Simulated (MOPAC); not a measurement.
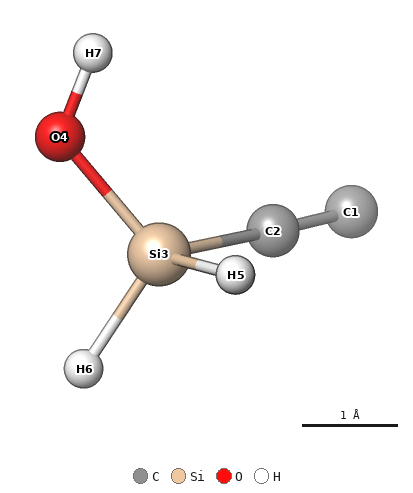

Fig. 1: The structure as given in the input (ball-and-stick view, seen at a tilt; atoms are numbered from 1 in the order of the input). Bond lengths as drawn: C–C 1.24 Å, C–Si 1.83 Å, H–O 0.96 Å, H–Si 1.48 Å and O–Si 1.62 Å.

Geometry relaxation of C₂H₃OSi (part 1 of 2)

- system: C₂H₃OSi, multiplicity 2
- method: PM6, unrestricted (MOPAC 23.2.5)

The atoms were displaced at random from an optimised geometry.

## Input (input.mop)
```
PM6 BONDS GNORM=0.05 MULLIK DISP DOUBLET CYCLES=300 EF UHF AUX(PRECISION=6) T=10M THREADS=1
C2H3OSi optimise

C      0.790852 +1    -2.390747 +1     0.817819 +1
C      0.492866 +1    -1.215294 +1     0.570509 +1
Si     0.068373 +1     0.513932 +1     0.149336 +1
O     -1.164435 +1     0.576145 +1    -0.901154 +1
H      1.316315 +1     1.135473 +1    -0.342393 +1
H     -0.388783 +1     1.181767 +1     1.382959 +1
H     -1.064302 +1     0.151188 +1    -1.757905 +1
```

Command:
```bash
mopac input.mop
```

## Output
```
MOPAC v23.2.5
PM6 CALCULATION RESULTS

 *  PM6        - The PM6 Hamiltonian to be used
 *  DOUBLET    - SPIN STATE DEFINED AS A DOUBLET
 *  UHF        - UNRESTRICTED HARTREE-FOCK CALCULATION
 *  EF         - USE EF ROUTINE FOR MINIMUM SEARCH
 *  THREADS=1  - MULTI-THREADING NOT USED
 *  CYCLES=    - DO A MAXIMUM OF 300 STEPS
 *  GNORM      - EXIT WHEN GRADIENT NORM DROPS BELOW 0.050
 *  AUX        - OUTPUT AUXILIARY INFORMATION
 *  DISP       - PRINT DISPERSION AND HYDROGEN BOND ENERGIES
 *  BONDS      - FINAL BOND-ORDER MATRIX TO BE PRINTED
 *  MULLIK     - THE MULLIKEN ANALYSIS TO BE PERFORMED
PM6 BONDS GNORM=0.05 MULLIK DISP DOUBLET CYCLES=300 EF UHF AUX(PRECISION=6) T=10M THREADS=1
 C2H3OSi optimise

   ATOM   CHEMICAL          X               Y               Z
  NUMBER   SYMBOL      (ANGSTROMS)     (ANGSTROMS)     (ANGSTROMS)

     1       C          0.79085200  *  -2.39074700  *   0.81781900  *
     2       C          0.49286600  *  -1.21529400  *   0.57050900  *
     3      Si          0.06837300  *   0.51393200  *   0.14933600  *
     4       O         -1.16443500  *   0.57614500  *  -0.90115400  *
     5       H          1.31631500  *   1.13547300  *  -0.34239300  *
     6       H         -0.38878300  *   1.18176700  *   1.38295900  *
     7       H         -1.06430200  *   0.15118800  *  -1.75790500  *

          CARTESIAN COORDINATES

    NO.       ATOM           X           Y           Z

     1         C          0.7909     -2.3907      0.8178
     2         C          0.4929     -1.2153      0.5705
     3        Si          0.0684      0.5139      0.1493
     4         O         -1.1644      0.5761     -0.9012
     5         H          1.3163      1.1355     -0.3424
     6         H         -0.3888      1.1818      1.3830
     7         H         -1.0643      0.1512     -1.7579

           Empirical Formula: C2 H3 O Si  =     7 atoms

      MOLECULAR POINT GROUP   :   C1

 DOUBLET STATE CALCULATION

          UHF CALCULATION, NO. OF ALPHA ELECTRONS =   11
                           NO. OF BETA  ELECTRONS =   10

          Geometry optimization using EF

          DIAGONAL MATRIX USED AS START HESSIAN
```

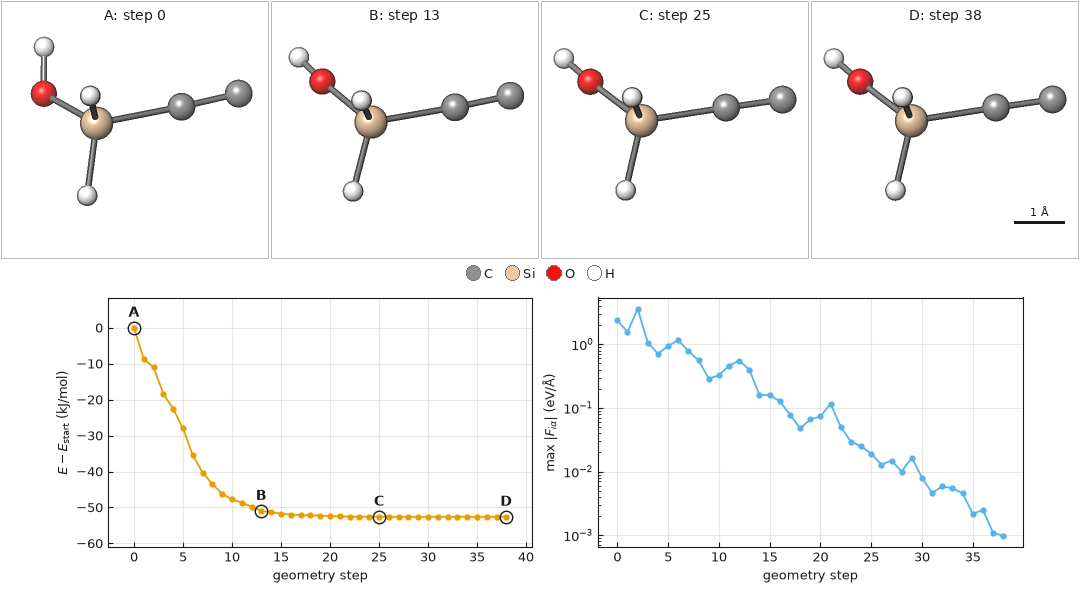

Fig. 2: Frames of the relaxation (ball-and-stick view, seen at a tilt) above the curves, on which the letters mark them (steps are counted from 0).

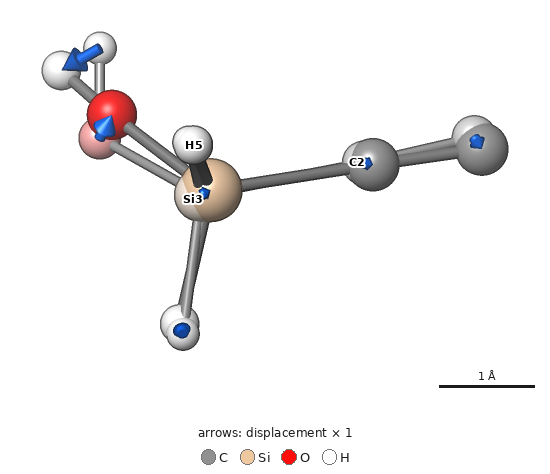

Fig. 3: Start (faint) and end (solid) with the displacements as blue arrows, at true length (ball-and-stick view, seen at a tilt). The two geometries are laid on each other by the best rigid fit. The atom that moves furthest after the best rigid fit is H7 (0.50 Å). By element the largest moves are H 0.50 Å, O 0.33 Å, C 0.16 Å, Si 0.11 Å. Among the contacts that change: O4–H7 0.962 → 0.889 Å, C1–C2 1.238 → 1.200 Å, Si3–O4 1.621 → 1.585 Å, C2–Si3 1.830 → 1.801 Å. Among the angles that change: Si3–O4–H7 118.8° → 175.8°, O4–Si3–H5 114.2° → 106.5°, C2–Si3–H5 106.1° → 109.3°. After 38 geometry steps the energy has fallen by 52.6 kJ/mol. The largest force component goes from 2.4 to 0.00098 eV/Å. (Atoms are counted from 1 in the order of the input.)

```
 CYCLE:     1 TIME:   0.012 TIME LEFT: 10.00M  GRAD.:    79.816 HEAT:  52.78089
 CYCLE:     2 TIME:   0.004 TIME LEFT: 10.00M  GRAD.:    68.102 HEAT:  50.70087
 CYCLE:     3 TIME:   0.008 TIME LEFT: 10.00M  GRAD.:   126.832 HEAT:  50.14202
 CYCLE:     4 TIME:   0.004 TIME LEFT: 10.00M  GRAD.:    50.364 HEAT:  48.39353
 CYCLE:     5 TIME:   0.004 TIME LEFT: 10.00M  GRAD.:    33.794 HEAT:  47.39167
 CYCLE:     6 TIME:   0.004 TIME LEFT: 10.00M  GRAD.:    37.318 HEAT:  46.08455
 CYCLE:     7 TIME:   0.004 TIME LEFT: 10.00M  GRAD.:    40.532 HEAT:  44.30527
 CYCLE:     8 TIME:   0.004 TIME LEFT: 10.00M  GRAD.:    36.193 HEAT:  43.14901
 CYCLE:     9 TIME:   0.004 TIME LEFT: 10.00M  GRAD.:    21.525 HEAT:  42.38716
 CYCLE:    10 TIME:   0.000 TIME LEFT: 10.00M  GRAD.:    13.563 HEAT:  41.72999
 CYCLE:    11 TIME:   0.004 TIME LEFT: 10.00M  GRAD.:    15.400 HEAT:  41.37584
 CYCLE:    12 TIME:   0.004 TIME LEFT: 10.00M  GRAD.:    20.328 HEAT:  41.14702
 CYCLE:    13 TIME:   0.004 TIME LEFT: 10.00M  GRAD.:    18.262 HEAT:  40.88266
 CYCLE:    14 TIME:   0.000 TIME LEFT: 10.00M  GRAD.:    13.249 HEAT:  40.59480
 CYCLE:    15 TIME:   0.004 TIME LEFT: 10.00M  GRAD.:     6.912 HEAT:  40.51913
 CYCLE:    16 TIME:   0.004 TIME LEFT: 10.00M  GRAD.:     6.365 HEAT:  40.41408
 CYCLE:    17 TIME:   0.004 TIME LEFT: 10.00M  GRAD.:     5.561 HEAT:  40.35789
 CYCLE:    18 TIME:   0.004 TIME LEFT: 10.00M  GRAD.:     3.661 HEAT:  40.31840
 CYCLE:    19 TIME:   0.004 TIME LEFT: 10.00M  GRAD.:     2.864 HEAT:  40.30197
 CYCLE:    20 TIME:   0.004 TIME LEFT: 10.00M  GRAD.:     3.437 HEAT:  40.27809
 CYCLE:    21 TIME:   0.008 TIME LEFT: 10.00M  GRAD.:     3.746 HEAT:  40.25881
 CYCLE:    22 TIME:   0.004 TIME LEFT: 10.00M  GRAD.:     4.581 HEAT:  40.23566
 CYCLE:    23 TIME:   0.004 TIME LEFT: 10.00M  GRAD.:     2.184 HEAT:  40.22387
 CYCLE:    24 TIME:   0.004 TIME LEFT: 10.00M  GRAD.:     1.329 HEAT:  40.21588
 CYCLE:    25 TIME:   0.004 TIME LEFT: 10.00M  GRAD.:     1.236 HEAT:  40.21347
 CYCLE:    26 TIME:   0.004 TIME LEFT: 10.00M  GRAD.:     0.941 HEAT:  40.21135
 CYCLE:    27 TIME:   0.004 TIME LEFT: 10.00M  GRAD.:     0.718 HEAT:  40.21012
 CYCLE:    28 TIME:   0.004 TIME LEFT: 10.00M  GRAD.:     0.701 HEAT:  40.20867
 CYCLE:    29 TIME:   0.008 TIME LEFT: 10.00M  GRAD.:     0.519 HEAT:  40.20823
 CYCLE:    30 TIME:   0.004 TIME LEFT: 10.00M  GRAD.:     0.682 HEAT:  40.20787
 CYCLE:    31 TIME:   0.004 TIME LEFT: 10.00M  GRAD.:     0.356 HEAT:  40.20722
 CYCLE:    32 TIME:   0.004 TIME LEFT: 10.00M  GRAD.:     0.240 HEAT:  40.20708
 CYCLE:    33 TIME:   0.004 TIME LEFT: 10.00M  GRAD.:     0.262 HEAT:  40.20691
 CYCLE:    34 TIME:   0.008 TIME LEFT: 10.00M  GRAD.:     0.219 HEAT:  40.20681
 CYCLE:    35 TIME:   0.004 TIME LEFT: 10.00M  GRAD.:     0.201 HEAT:  40.20669
 CYCLE:    36 TIME:   0.008 TIME LEFT: 10.00M  GRAD.:     0.130 HEAT:  40.20660
 CYCLE:    37 TIME:   0.004 TIME LEFT: 10.00M  GRAD.:     0.101 HEAT:  40.20655
 CYCLE:    38 TIME:   0.004 TIME LEFT: 10.00M  GRAD.:     0.050 HEAT:  40.20653
 CYCLE:    39 TIME:   0.004 TIME LEFT: 10.00M  GRAD.:     0.042 HEAT:  40.20654

     GRADIENT =  0.04161 IS LESS THAN CUTOFF =  0.05000

 -------------------------------------------------------------------------------
 PM6 BONDS GNORM=0.05 MULLIK DISP DOUBLET CYCLES=300 EF UHF AUX(PRECISION=6) T=10M THREADS=1
 C2H3OSi optimise

     GEOMETRY OPTIMISED USING EIGENVECTOR FOLLOWING (EF).
     SCF FIELD WAS ACHIEVED

                              PM6 CALCULATION

          FINAL HEAT OF FORMATION =         40.20654 KCAL/MOL =     168.22415 KJ/MOL

          TOTAL ENERGY            =     -14928.43887 KCAL/MOL = ELECTRONIC ENERGY + CORE-CORE REPULSION
          ENERGY OF ATOMS         =      14956.64541 KCAL/MOL
                              SUM =         28.20654 KCAL/MOL
          DISPERSION ENERGY       =          0.00000 KCAL/MOL
                              SUM =         28.20654 KCAL/MOL = FINAL HEAT OF FORMATION

     *    WARNING - An energy term is incorrect or missing!

     *    FINAL HEAT OF FORMATION     =     40.20654 KCAL/MOL
     *    SUM OF CONTRIBUTIONS TO HoF =     28.20654 KCAL/MOL
     *                     DIFFERENCE =     12.00000 KCAL/MOL

          TOTAL ENERGY            =       -647.35838 EV
          ELECTRONIC ENERGY       =      -1619.84599 EV
          CORE-CORE REPULSION     =        972.48761 EV
          COSMO AREA              =        114.03 SQUARE ANGSTROMS
          COSMO VOLUME            =         99.85 CUBIC ANGSTROMS

          GRADIENT NORM           =          0.04161          =       0.01573 PER ATOM
          IONIZATION POTENTIAL    =         10.540807 EV
          ALPHA SOMO LUMO (EV)    =        -10.681 -0.080
          BETA  SOMO LUMO (EV)    =        -10.541 -1.322
          NO. OF ALPHA ELECTRONS  =         11
          NO. OF BETA  ELECTRONS  =         10
          MOLECULAR WEIGHT        =         71.1306         POINT GROUP:  Cs

          MOLECULAR DIMENSIONS (Angstroms)

            Atom       Atom       Distance
            H     7    C     1     4.54474
            H     7    H     6     2.61501
            H     5    H     6     2.13931

          SCF CALCULATIONS        =         42

          WALL-CLOCK TIME         =      0.184 SECONDS
          COMPUTATION TIME        =      0.137 SECONDS

   ATOM   CHEMICAL          X               Y               Z
  NUMBER   SYMBOL      (ANGSTROMS)     (ANGSTROMS)     (ANGSTROMS)

     1       C          0.81588184  *  -2.35672971  *   0.87626435  *
     2       C          0.50845793  *  -1.23519221  *   0.57997993  *
     3      Si          0.07007087  *   0.46050667  *   0.15966664  *
     4       O         -1.01469716  *   0.55112696  *  -0.99189171  *
     5       H          1.24855199  *   1.15479465  *  -0.32784164  *
     6       H         -0.50759958  *   1.10975690  *   1.32299408  *
     7       H         -1.62350292  *   0.53683342  *  -1.63995803  *

                             CARTESIAN COORDINATES

   1    C        0.815881843    -2.356729713     0.876264351
   2    C        0.508457926    -1.235192213     0.579979930
   3   Si        0.070070871     0.460506666     0.159666636
   4    O       -1.014697156     0.551126961    -0.991891713
   5    H        1.248551988     1.154794645    -0.327841639
   6    H       -0.507599584     1.109756895     1.322994080
   7    H       -1.623502923     0.536833420    -1.639958030

           Empirical Formula: C2 H3 O Si  =     7 atoms

      MOLECULAR POINT GROUP   :   Cs

          ALPHA EIGENVALUES
 -30.66932 -26.20214 -21.55854 -17.19988 -14.72182 -14.59293 -13.74806 -11.79048
 -11.51094 -11.25588 -10.68109  -0.07964   0.48538   0.74146   1.58037   2.18895
   2.48291   2.77042   2.99866   4.56791   4.98999   5.06510   6.24776   6.90238

           BETA EIGENVALUES
 -30.66478 -25.92886 -21.50785 -16.75503 -14.64079 -14.59163 -12.73455 -11.61209
 -11.21587 -10.54081  -1.32168   0.10918   0.76507   0.80392   1.72324   2.19495
   2.56257   2.84941   3.04076   4.57771   5.00996   5.08781   6.25181   6.95079

              NET ATOMIC CHARGES AND DIPOLE CONTRIBUTIONS

  ATOM NO.   TYPE          CHARGE      No. of ELECS.   s-Pop       p-Pop       d-Pop
    1          C           0.124355        3.8756     1.30025     2.57540
    2          C          -0.389755        4.3898     1.22255     3.16720
    3         Si           0.390060        3.6099     1.10250     1.51788     0.98955
    4          O          -0.510573        6.5106     1.53808     4.97250
    5          H           0.017236        0.9828     0.98276
    6          H           0.017238        0.9828     0.98276
    7          H           0.351440        0.6486     0.64856
 DIPOLE           X         Y         Z       TOTAL
 POINT-CHG.    -0.524     1.510    -0.517     1.679
 HYBRID        -0.459    -1.502    -0.529     1.658
 SUM           -0.983     0.007    -1.046     1.435

          ATOMIC ORBITAL ELECTRON POPULATIONS

     Atom    s        px        py        pz      x^2-y^2     xz        z^2       yz        xy
    1  C   1.30025   0.88053   0.81473   0.88014
    2  C   1.22255   1.06003   1.04694   1.06024
    3 Si   1.10250   0.51540   0.51011   0.49238   0.15446   0.19056   0.22147   0.20525   0.21782
    4  O   1.53808   1.59998   1.80038   1.57213
    5  H   0.98276
    6  H   0.98276
    7  H   0.64856

                    (SZ)    =    0.500000
                    (S**2)  =    0.791738

          ATOMIC ORBITAL SPIN POPULATIONS

    Atom   Total    s     px     py     pz   x^2-y^2  xz     z^2    yz     xy
         Atomic
    1  C  1.1607  0.298  0.172  0.521  0.170
    2  C -0.2092 -0.014 -0.120  0.044 -0.120
    3 Si  0.0387  0.006 -0.002  0.034 -0.002  0.005 -0.001  0.001 -0.001 -0.001
    4  O  0.0005 -0.000 -0.000  0.001 -0.000
    5  H  0.0045  0.005
    6  H  0.0045  0.005
    7  H  0.0001  0.000

          BONDING CONTRIBUTION OF EACH ALPHA M.O.

  0.7214  0.8933  0.8353  0.7060  0.5177  0.4131  0.4498  1.0019  1.0169  0.6590
  1.0090 -0.2970 -0.4504 -0.0623 -0.5670 -0.3367 -0.9239 -0.5899 -0.5754 -0.7918
 -0.9077 -0.9434 -0.7815 -0.9962

          BONDING CONTRIBUTION OF EACH BETA  M.O.

  0.7209  0.9423  0.8512  0.9063  0.4810  0.4113  0.8783  0.9691  0.9969  1.0171
 -0.2766 -0.2133 -0.0527 -0.3349 -0.5517 -0.3369 -0.8933 -0.6721 -0.6285 -0.7351
 -0.8899 -0.9412 -0.7807 -0.8674

            (VALENCIES)   BOND ORDERS

     1  C     (3.834)     2  C 2.886     3 Si 0.103

     2  C     (3.876)     1  C 2.886     3 Si 0.941

     3 Si     (4.386)     4  O 1.423     5  H 0.990     6  H 0.990     2  C 0.941     1  C 0.103     7  H 0.011

     4  O     (2.268)     3 Si 1.423     7  H 0.880

     5  H     (1.000)     3 Si 0.990     6  H 0.012

     6  H     (1.000)     3 Si 0.990     5  H 0.012

     7  H     (0.876)     4  O 0.880     3 Si 0.011

           MULLIKEN POPULATION ANALYSIS

        MULLIKEN POPULATIONS AND CHARGES

      NO.  ATOM   POPULATION      CHARGE
        1    C     3.896812      0.103188
        2    C     4.521470     -0.521470
        3   Si     3.375317      0.624683
        4    O     6.622650     -0.622650
        5    H     0.984624      0.015376
        6    H     0.984619      0.015381
        7    H     0.614507      0.385493

          Chemical-Potential Equalization

          Energy                    =                  NaN   kcal/mol
          Pot(1)                    =                  NaN   eV
          Dipole correction(1)      =                  NaN   au

 *                    *
 * JOB ENDED NORMALLY *
 *                    *

 TOTAL JOB TIME:             0.19 SECONDS

 == MOPAC DONE ==
```

## Trajectory as extended XYZ (Å, eV, eV/Å), 39 frames, from step=0 to step=38
```
7
Properties=species:S:1:pos:R:3:forces:R:3 step=0 energy=2.28880
C     0.7909   -2.3907    0.8178   -0.1744   0.6846  -0.0816
C     0.4929   -1.2153    0.5705   -0.0306   0.0424  -0.2685
Si    0.0684    0.5139    0.1493    1.4927  -0.4383   2.4097
O    -1.1644    0.5761   -0.9012    0.1721  -0.3637  -1.2711
H     1.3163    1.1355   -0.3424   -0.5069  -0.1178  -0.1831
H    -0.3888    1.1818    1.3830   -0.0590  -0.0777  -0.4145
H    -1.0643    0.1512   -1.7579   -0.8940   0.2706  -0.1909
7
Properties=species:S:1:pos:R:3:forces:R:3 step=1 energy=2.19860
C     0.7822   -2.3669    0.8157   -0.2900   1.0680  -0.2522
C     0.4894   -1.2103    0.5463    0.3621  -1.2344   0.3349
Si    0.0945    0.5043    0.2063   -0.3910   0.1000  -1.0416
O    -1.1811    0.5640   -0.9374    1.5548  -0.1189   0.9070
H     1.3061    1.1273   -0.3794   -0.4167  -0.1198   0.1082
H    -0.3828    1.1864    1.3562   -0.2233   0.2969   0.4563
H    -1.0897    0.1546   -1.7598   -0.5959   0.0083  -0.5126
7
Properties=species:S:1:pos:R:3:forces:R:3 step=2 energy=2.17436
C     0.7753   -2.3387    0.8071    0.8586  -3.4284   0.7855
C     0.4907   -1.2320    0.5518   -0.8573   3.6108  -0.7706
Si    0.0927    0.5039    0.2025   -0.2200  -0.2213  -0.5290
O    -1.1670    0.5578   -0.9272    1.2786  -0.2547   0.2684
H     1.2968    1.1243   -0.3796   -0.3115  -0.0747   0.0613
H    -0.3866    1.1919    1.3638   -0.1596   0.1855   0.2689
H    -1.1038    0.1567   -1.7770   -0.5888   0.1828  -0.0845
7
Properties=species:S:1:pos:R:3:forces:R:3 step=3 energy=2.09854
C     0.7774   -2.3555    0.8115   -0.2648   0.9978  -0.2259
C     0.4866   -1.2121    0.5459    0.3134  -1.0603   0.2795
Si    0.0822    0.5039    0.1884    0.3333   0.0955   0.5363
O    -1.1449    0.5531   -0.9086    0.5960  -0.3912  -0.8386
H     1.2883    1.1231   -0.3754   -0.2682  -0.0310  -0.0134
H    -0.3923    1.1972    1.3759   -0.0757   0.0132  -0.0646
H    -1.1153    0.1598   -1.7877   -0.6339   0.3760   0.3268
7
Properties=species:S:1:pos:R:3:forces:R:3 step=4 energy=2.05510
C     0.7730   -2.3516    0.8038   -0.1186   0.4240  -0.0888
C     0.4848   -1.2111    0.5479    0.1700  -0.4453   0.1717
Si    0.0828    0.5087    0.1931    0.1237   0.0272   0.6065
O    -1.1303    0.5374   -0.9191    0.6997  -0.0545   0.0154
H     1.2762    1.1189   -0.3842   -0.1385   0.0528  -0.0186
H    -0.3939    1.2048    1.3899   -0.0225  -0.0525  -0.2021
H    -1.1415    0.1770   -1.7564   -0.7137   0.0482  -0.4841
7
Properties=species:S:1:pos:R:3:forces:R:3 step=5 energy=1.99842
C     0.7653   -2.3415    0.7952    0.2224  -0.9412   0.1961
C     0.4828   -1.2110    0.5454   -0.1299   0.8738  -0.0061
Si    0.0837    0.5133    0.2075   -0.0502  -0.1813   0.0130
O    -1.1062    0.5175   -0.9192    0.6320  -0.0672  -0.1280
H     1.2579    1.1154   -0.4005   -0.0064   0.1267   0.0358
H    -0.3953    1.2127    1.3839   -0.0749   0.0451  -0.0045
H    -1.1897    0.1924   -1.7711   -0.5930   0.1441  -0.1062
7
Properties=species:S:1:pos:R:3:forces:R:3 step=6 energy=1.92126
C     0.7545   -2.3377    0.7714    0.2767  -1.1653   0.2191
C     0.4800   -1.1989    0.5615   -0.1098   0.9099   0.0937
Si    0.0796    0.5175    0.2217   -0.1077  -0.1762  -0.3777
O    -1.0534    0.4830   -0.9239    0.2218  -0.0171  -0.4193
H     1.2239    1.1176   -0.4291    0.1501   0.1919   0.1259
H    -0.4002    1.2322    1.3839   -0.0872   0.0599   0.0379
H    -1.2924    0.2312   -1.7720   -0.3438   0.1970   0.3204
```
